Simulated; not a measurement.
# HfTe2 monolayer (2H) under biaxial strain in the plane of the sheet, part 3 of 3

Aim: how do the optical modes of HfTe2 monolayer (2H) shift and split under this strain?

DFT LDA, scalar-relativistic, plane waves, PAW; PAW set soft_1.

So far, highest optical mode at the zone centre (no LO-TO term) (cm⁻¹): step 4 (modes at rest) 183; step 6 (strain 1 %) 179.

## 7. Relaxation of a member: biaxial strain of +5 % in the plane of the sheet (continued)

The steps of the relaxation:

| step | energy less that of the first step (eV) | largest force component (eV/Å) |
| --- | --- | --- |
| 1 | 0.0000 | 0.1074 |
| 2 | 0.0027 | 0.2091 |
| 3 | -0.0010 | 0.0024 |
| 4 | -0.0010 | 0.0000 |

Relaxation step 2 was tried and not accepted.

Forces are held to the 12 operations that the run works with; a distortion that breaks them can't arise in this run.

Final coordinates:

```
Hf Te
1.0
     3.99202    0.00000    0.00000
    -1.99601    3.45719    0.00000
     0.00000    0.00000   31.00000
Hf Te
1 2
Direct
  0.33333 0.66667 0.32258
  0.66667 0.33333 0.37999
  0.66667 0.33333 0.26517
```

This step gave:

- gap on the k-mesh: 0.4558 eV
- area per atom: 4.6 Å²

The largest force component left is 0.031 meV/Å.

## 8. Modes of this member: biaxial strain of +5 % in the plane of the sheet

The zone-centre modes follow for biaxial strain of +5 % in the plane of the sheet.

Contents of input.yaml:

```yaml
crystal:
  lattice:
    - [3.9920169356, 0.0, 0.0]
    - [-1.9960084678, 3.4571880785, 0.0]
    - [0.0, 0.0, 31.0]
  atoms:
    - { symbol: Hf, position: [0.3333333333, 0.6666666667, 0.3225806452] }
    - { symbol: Te, position: [0.6666666667, 0.3333333333, 0.3799902737] }
    - { symbol: Te, position: [0.6666666667, 0.3333333333, 0.2651710167] }
  periodic: [true, true, false]
kpoints:
  mp_grid: { grid: [12, 12, 1] }
hamiltonian:
  xc: lda
  pseudopotentials: { kind: paw, paw: { folder: soft_1 }, xc_functional: pbe }
scf:
  occupations: { method: fixed }
output:
  eigenvalues: true
phonons:
  method: dfpt
```

The run is started by

```sh
> dft run input.yaml --threads 4 --pin off --max-ram 16384MiB --backend cpu --events-out ev --progress --plain --runs-dir out
```

Numbers of over 12 decimals in the logs are rounded to 6 here.

Output:

```text
[...]
Crystal: 3 atoms, lattice volume = 427.836 Å³
Basis set: ecut = 420 eV, 8419 PW (Γ), exchange–correlation on 54×54×432 points (8 copies of the dense FFT grid, shifted against one another)
Bands: 35, of which v1, the nominal top of the filled ones, is band 29 counted from 1 (28 counted from 0)
Symmetry: 12 space group operations
[...]
k-point 2: bands = [... 25 lower, -7.0259, -6.8689, -6.4729, -6.0034, -4.6547, -2.7897, -2.7678, -2.6793, ... 2 higher]
  k-point 42: bands = [... 25 lower, -8.3988, -7.8009, -7.5833, -6.1691, -4.9830, -3.1906, -2.7353, -2.1194, ... 2 higher]
[...]
ASR residual: 3.645e-4 → 0.000e0 eV/Å²; symmetrization residual: 9.119e-5 eV/Å²
[...]
ASR residual per site (eV/Å²): 4.23e-5 1.66e-4 3.64e-4
  Γ frequencies (cm⁻¹): 0.00 0.00 0.00 39.73 39.73 130.25 130.25 156.63 162.38
[...]
[key lines of the parts left out:]
SCF converged after 11 iterations
Free energy (F): -29133.691008 eV
Fermi energy:    -5.927865 eV
```

It took 2.1 min on 4 threads of Arm Neoverse V2, shared host; peak memory 2.1 GiB.

Numbers from this step:

| Item | Value |
| --- | --- |
| sum-rule residual before enforcement | 3.64e-4 eV/Å² |
| highest optical mode at the zone centre (no LO-TO term) | 162.4 cm⁻¹ |
| lowest optical zone-centre mode | 39.73 cm⁻¹ |

Without the LO-TO term. Patterns of degenerate modes are one choice out of their space. Modes at Γ, with each element's share of the kinetic energy:

| mode | frequency (cm⁻¹) | symmetry | Hf % | Te % |
| --- | --- | --- | --- | --- |
| 1 | 0.0 | acoustic | 41 | 59 |
| 2 | 0.0 | acoustic | 41 | 59 |
| 3 | 0.0 | acoustic | 41 | 59 |
| 4 | 39.7 | E'' | 0 | 100 |
| 5 | 39.7 | E'' | 0 | 100 |
| 6 | 130.2 | E' | 59 | 41 |
| 7 | 130.2 | E' | 59 | 41 |
| 8 | 156.6 | A1' | 0 | 100 |
| 9 | 162.4 | A2'' | 59 | 41 |

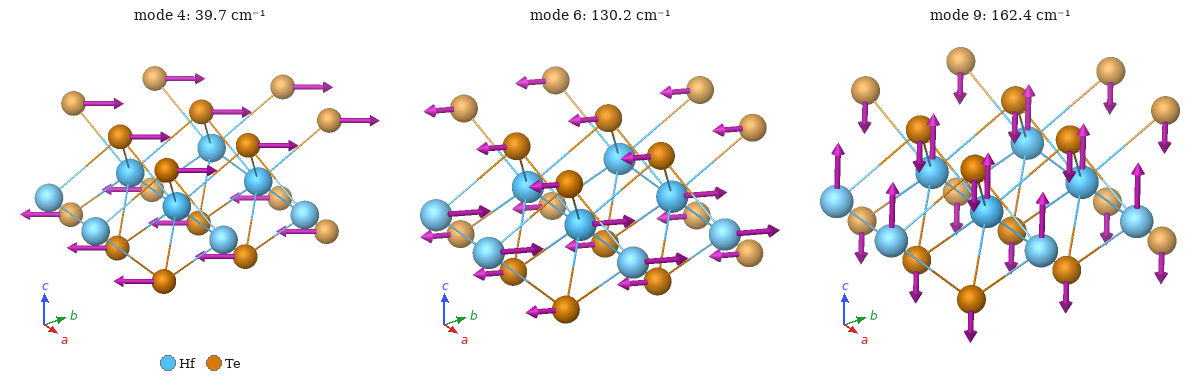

Displacement patterns of modes 4, 6 and 9 at Γ; arrows are exaggerated. 2×2×1 cells are drawn. Some periodic images of atoms are drawn too.

The lowest optical mode is real, 39.7 cm⁻¹, and the highest lies at 162.4 cm⁻¹.

Between step 4 and this run (occupations fixed and strain 5 %) the value for the highest optical mode at the zone centre (no LO-TO term) moves from 183 cm⁻¹ to 162 cm⁻¹ (-11 %).

## 9. All members side by side

The members are set side by side, also those not shown above.

Energies are extrapolated to zero smearing, and E0 is that at rest; members with a gap under 0.05 eV are left out; the cell is clamped and the atoms are relaxed. State of the crystal along the series:

| strain (%) | E - E0 (meV/atom) | gap on mesh (eV) |
| --- | --- | --- |
| 0 | 0 | 0.1095 |
| 1 | 2.248 | 0.217 |
| 2 | 8.842 | 0.3177 |
| 3 | 19.58 | 0.412 |
| 4 | 34.24 | 0.4532 |
| 5 | 52.67 | 0.4558 |

Optical modes are counted from below at rest and tracked from member to member by their patterns, and modes that stay within 0.3 cm⁻¹ of each other stand once; labels, where given, are those at rest; members with a gap under 0.05 eV are left out; the cell is clamped and the atoms are relaxed. Optical modes along the series:

| strain (%) | optical mode 1 E'' (cm⁻¹) | optical mode 2 E' (cm⁻¹) | optical mode 3 A1' (cm⁻¹) | optical mode 4 A2'' (cm⁻¹) |
| --- | --- | --- | --- | --- |
| 0 | 59.87 | 124.2 | 160.3 | 183 |
| 1 | 57.18 | 127.9 | 159.5 | 179.4 |
| 2 | 53.92 | 129.9 | 158.8 | 175.5 |
| 3 | 50.01 | 130.8 | 158 | 171.3 |
| 4 | 45.36 | 130.8 | 157.3 | 167 |
| 5 | 39.73 | 130.2 | 156.6 | 162.4 |

## 10. Results

```json
{
  "members": "6",
  "highest optical mode at the zone centre (no LO-TO term), at rest": "183.0 cm⁻¹"
}
```

The gap on the mesh falls to 0.11 eV within the series. At strain (%) -3, -2 and -1 the gap on the mesh is under 0.05 eV, where mesh and smearing no longer suit, so these members are left out. These are harmonic frequencies at zero temperature: anharmonic shifts, linewidths and thermal expansion are left out. Spin-orbit coupling is left out, which can matter for the heavy elements here. The starting cell was built on a prototype and not taken from a measurement. The PAW files were made for PBE; the program adapts parts of them to the functional of the run, but their partial waves stay those of PBE, an approximation that was not tested in this session. Only the zone centre was solved, so an instability at another wavevector cannot show here. In a sheet the LO-TO splitting vanishes at the zone centre, so no such term is missing here.

[Logs are printed without paths, hosts, clocks, repeated set-up lines and the standing remarks that a program may print on its own settings, such as how far it seeks lower states.]

[Hosts, paths, dates, database ids (printed as entryN), source tags and the programs' standing remarks are cut or masked in the printed files.]
